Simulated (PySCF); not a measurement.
Excited-state calculation, with input and output: PH2F

PH2F (phosphinous fluoride(8ci,9ci)), SMILES FP, computed with CIS/pc-1, RHF, sfX2C (PySCF 2.14.0).

The geometry comes from this level: GFN2-xTB.

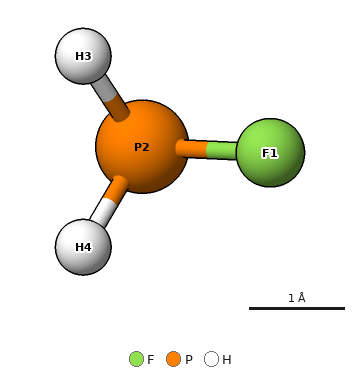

*The input geometry (ball-and-stick view, seen on its broad side; atoms are numbered from 1 in the order of the input).*

Bond lengths as drawn: F–P 1.63 Å and H–P 1.41 Å.

**Input file (input.py)**
```python
# phosphinous fluoride(8ci,9ci)
from pyscf import gto, tdscf

system = gto.Mole()
system.atom = 'F 1.160540 0.668850 -0.222660; P -0.072030 -0.369080 -0.479670; H -1.053910 0.574260 -0.129560; H -0.034600 -0.874030 0.831900'
system.max_memory = 1860
system.charge = 0
system.basis = 'pc-1'
system.cart = True
system.verbose = 4
system.build()

mf = system.RHF()
mf = mf.sfx2c1e()
mf = mf.density_fit(auxbasis='aug-cc-pvtz-jkfit')
mf.conv_tol = 1e-10
mf.kernel()

energy = mf.e_tot
print(f'total energy: {energy:.8f} hartree')

td = mf.TDA()
td.nstates = 8
td.kernel()
td.analyze()
roots = td.e * 27.211386
osc = td.oscillator_strength()
print('state   eV      nm      f')
for i, (w, f) in enumerate(zip(roots, osc), 1):
    print('%3d %9.4f %8.1f %9.5f' % (i, w, 1239.842 / w, f))
```

Machine: 1 thread of Intel Xeon @ 2.50GHz (Skylake/Cascade Lake), 128 GiB of memory available, shared host.

Launched with:
```bash
OMP_NUM_THREADS=1 python input.py
```

**Log**
```
PySCF version 2.14.0

[INPUT] num. atoms = 4
[INPUT] num. electrons = 26
[INPUT] charge = 0
[INPUT] spin (= nelec alpha-beta = 2S) = 0
[INPUT] symmetry False subgroup None
[INPUT] Mole.unit = angstrom
[INPUT] Cartesian GTO integrals (6d 10f)
[INPUT] Symbol           X                Y                Z      unit          X                Y                Z       unit  Magmom
[INPUT]  1 F      1.160540000000   0.668850000000  -0.222660000000 AA    2.193102756603   1.263943318415  -0.420766418896 Bohr   0.0
[INPUT]  2 P     -0.072030000000  -0.369080000000  -0.479670000000 AA   -0.136116972752  -0.697460118054  -0.906444930170 Bohr   0.0
[INPUT]  3 H     -1.053910000000   0.574260000000  -0.129560000000 AA   -1.991601259940   1.085194124293  -0.244832916699 Bohr   0.0
[INPUT]  4 H     -0.034600000000  -0.874030000000   0.831900000000 AA   -0.065384523910  -1.651677324654   1.572063163026 Bohr   0.0

nuclear repulsion = 59.6290175704312
number of shells = 10
number of NR pGTOs = 80
number of NR cGTOs = 44
basis = pc-1
ecp = {}

******** <class 'pyscf.df.df_jk.DFsfX2C1eRHF'> ********
method = DFsfX2C1eRHF
initial guess = minao
damping factor = 0
level_shift factor = 0
DIIS = <class 'pyscf.scf.diis.CDIIS'>
diis_start_cycle = 1
diis_space = 8
diis_damp = 0
SCF conv_tol = 1e-10
SCF conv_tol_grad = None
SCF max_cycles = 50
direct_scf = False

******** <class 'pyscf.x2c.sfx2c1e.SpinFreeX2CHelper'> ********
approx = 1e
xuncontract = 1
Set gradient conv threshold to 1e-05
Initial guess from minao.
******** <class 'pyscf.df.df.DF'> ********
auxbasis = aug-cc-pvtz-jkfit
init E= -442.000271483978
  HOMO = -0.287692303993021  LUMO = 0.00851822988480233  gap/eV = 8.06030
cycle= 1 E= -442.082295974546  delta_E= -0.082  |g|= 0.433  |ddm|= 1.69
  HOMO = -0.421395656576872  LUMO = 0.0907401886938244  gap/eV = 13.93593
cycle= 2 E= -442.115125620741  delta_E= -0.0328  |g|= 0.26  |ddm|= 0.436
  HOMO = -0.411470940197924  LUMO = 0.105881941404748  gap/eV = 14.07789
cycle= 3 E= -442.125713861806  delta_E= -0.0106  |g|= 0.0333  |ddm|= 0.145
  HOMO = -0.40556694226352  LUMO = 0.113962809964266  gap/eV = 14.13712
cycle= 4 E= -442.126124754233  delta_E= -0.000411  |g|= 0.00804  |ddm|= 0.0393
  HOMO = -0.407481510177654  LUMO = 0.113012206223015  gap/eV = 14.16336
cycle= 5 E= -442.12616390218  delta_E= -3.91e-05  |g|= 0.00173  |ddm|= 0.0162
  HOMO = -0.407386591113711  LUMO = 0.113075598950052  gap/eV = 14.16250
cycle= 6 E= -442.126166761227  delta_E= -2.86e-06  |g|= 0.00056  |ddm|= 0.00497
  HOMO = -0.407435067109769  LUMO = 0.11307112025546  gap/eV = 14.16369
cycle= 7 E= -442.126167071475  delta_E= -3.1e-07  |g|= 0.000167  |ddm|= 0.00166
  HOMO = -0.407414583841749  LUMO = 0.113084040295139  gap/eV = 14.16349
cycle= 8 E= -442.1261671034  delta_E= -3.19e-08  |g|= 4.07e-05  |ddm|= 0.000549
  HOMO = -0.4074136972878  LUMO = 0.113084159401263  gap/eV = 14.16347
cycle= 9 E= -442.12616710524  delta_E= -1.84e-09  |g|= 7.76e-06  |ddm|= 0.000149
  HOMO = -0.407413507655449  LUMO = 0.113084317435973  gap/eV = 14.16347
cycle= 10 E= -442.126167105297  delta_E= -5.73e-11  |g|= 1.62e-06  |ddm|= 2.77e-05
  HOMO = -0.407413561709483  LUMO = 0.113084283200363  gap/eV = 14.16347
```

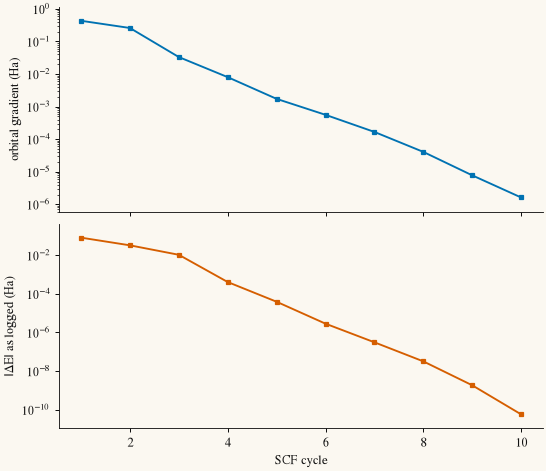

*Convergence of the self-consistent field: orbital gradient and size of the energy change against the SCF cycle.*

The residual falls at every step.

```
Extra cycle  E= -442.126167105299  delta_E= -1.71e-12  |g|= 6.84e-07  |ddm|= 2.89e-06
converged SCF energy = -442.126167105299
total energy: -442.12616711 hartree

******** <class 'pyscf.tdscf.rhf.TDA'> for <class 'pyscf.df.df_jk.DFsfX2C1eRHF'> ********
nstates = 8 singlet
deg_eia_thresh = 1.000e-03
wfnsym = None
conv_tol = 1e-05
eigh lindep = 1e-12
eigh level_shift = 0
eigh max_cycle = 100

Excitation energies (eV)
[ 6.58493283  8.72929403  9.32691542  9.36588324 11.7074317  11.88980171
 12.59705948 13.15812918]

** Singlet excitation energies and oscillator strengths **
      13 -> 14        0.68030
      13 -> 16        0.15252
      12 -> 14        0.28499
      13 -> 15       -0.63699
      13 -> 14       -0.15246
      13 -> 16        0.68265
      12 -> 14       -0.61437
      12 -> 16       -0.15211
      13 -> 15       -0.28125
      10 -> 14       -0.10849
      12 -> 14        0.16569
      12 -> 16       -0.66360
       9 -> 14       -0.12615
      11 -> 14        0.14946
      12 -> 15       -0.66379
       9 -> 14        0.29560
       9 -> 16        0.12484
      11 -> 14       -0.53557
      11 -> 16       -0.19676
      12 -> 15       -0.21130
      10 -> 14       -0.62582
      10 -> 16       -0.25412
      12 -> 16        0.12157

** Transition electric dipole moments (AU) **
state          X           Y           Z        Dip. S.      Osc.
  1         0.6279      0.2302     -0.3191      0.5490      0.0886
  2        -0.5328      0.7570     -0.5024      1.1092      0.2372
  3        -0.3000      0.3913      0.9061      1.0641      0.2432
  4        -0.4279      0.6080     -0.4046      0.7166      0.1644
  5         0.6670     -0.9478      0.6291      1.7391      0.4988
  6        -0.5345      0.2891      1.0023      1.3740      0.4002
  7        -0.8094     -0.2062      0.5474      0.9972      0.3078
  8         0.1825     -0.2594      0.1722      0.1303      0.0420

** Transition velocity dipole moments (imaginary part, AU) **
state          X           Y           Z        Dip. S.      Osc.
  1         0.0909      0.0740      0.0150      0.0140      0.0385
  2        -0.1225      0.1740     -0.1155      0.0586      0.1219
  3        -0.1028      0.1295      0.3038      0.1197      0.2327
  4        -0.0691      0.0982     -0.0655      0.0187      0.0362
  5         0.2554     -0.3629      0.2409      0.2550      0.3951
  6        -0.1689      0.0762      0.2939      0.1207      0.1842
  7        -0.3156     -0.0821      0.2108      0.1508      0.2171
  8         0.0706     -0.1003      0.0666      0.0195      0.0269

** Transition magnetic dipole moments (imaginary part, AU) **
state          X           Y           Z
  1        -0.6902      0.9806     -0.6509
  2        -0.6827     -0.4787      0.0029
  3         0.1294     -0.1842      0.1235
  4        -0.6430      0.4065      1.2936
  5         0.0530     -0.2257     -0.3962
  6         0.3749     -0.5328      0.3538
  7         0.1530     -0.2174      0.1443
  8         0.1588     -0.1102     -0.3343
state   eV      nm      f
  1    6.5849    188.3   0.08857
  2    8.7293    142.0   0.23723
  3    9.3269    132.9   0.24316
  4    9.3659    132.4   0.16442
  5   11.7074    105.9   0.49881
  6   11.8898    104.3   0.40024
  7   12.5971     98.4   0.30776
  8   13.1581     94.2   0.04200
```

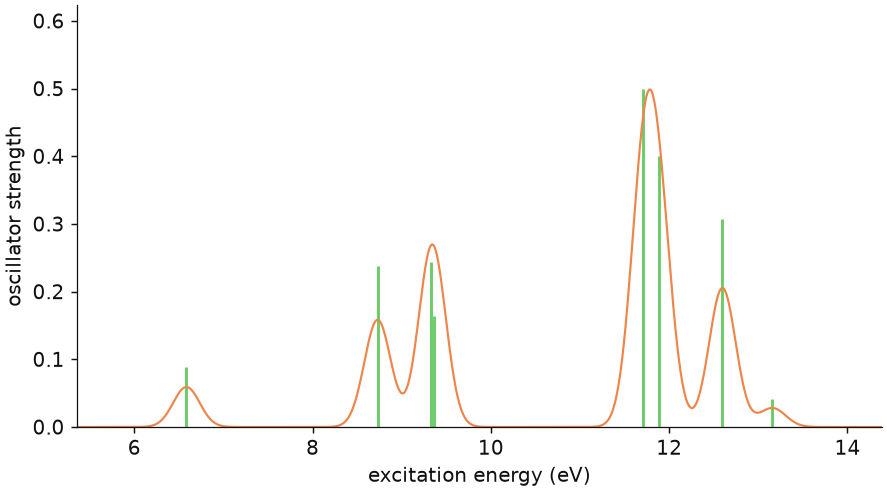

*Computed excitations as sticks (degenerate states added up, dark ones marked on the axis), with a Gaussian envelope of 0.35 eV full width at half maximum, scaled to the tallest.*

Of the 8 states the lowest lies at 6.58 eV (f = 0.089); the strongest line is at 11.71 eV, or 106 nm (f = 0.499).

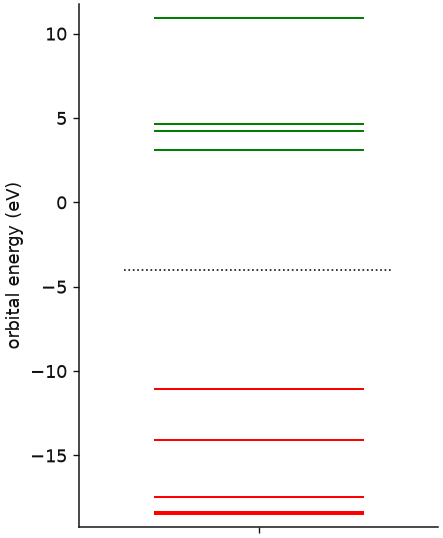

*Orbital energies near the frontier (SCF reference); the dotted line parts filled from empty levels, and levels within 0.02 eV of each other stand side by side.*

Highest filled −11.09 eV, lowest empty 3.08 eV, 14.17 eV apart.

**Results in brief**

```json
{"quantity": "outcome", "value": "converged"}
{"quantity": "total energy", "value": "−442.126167 hartree"}
{"quantity": "basis functions", "value": "44"}
{"quantity": "HOMO of the SCF reference", "value": "−11.09 eV"}
{"quantity": "LUMO of the SCF reference", "value": "3.08 eV"}
{"quantity": "lowest excitation", "value": "6.58 eV"}
{"quantity": "wall time", "value": "6.9 s"}
{"quantity": "peak memory", "value": "0.13 GiB"}
```

**Notes**

Settings chosen away from the usual ones: tied set to false; cart set to true; conv set to 1e-10; symmetry set to false (from true).
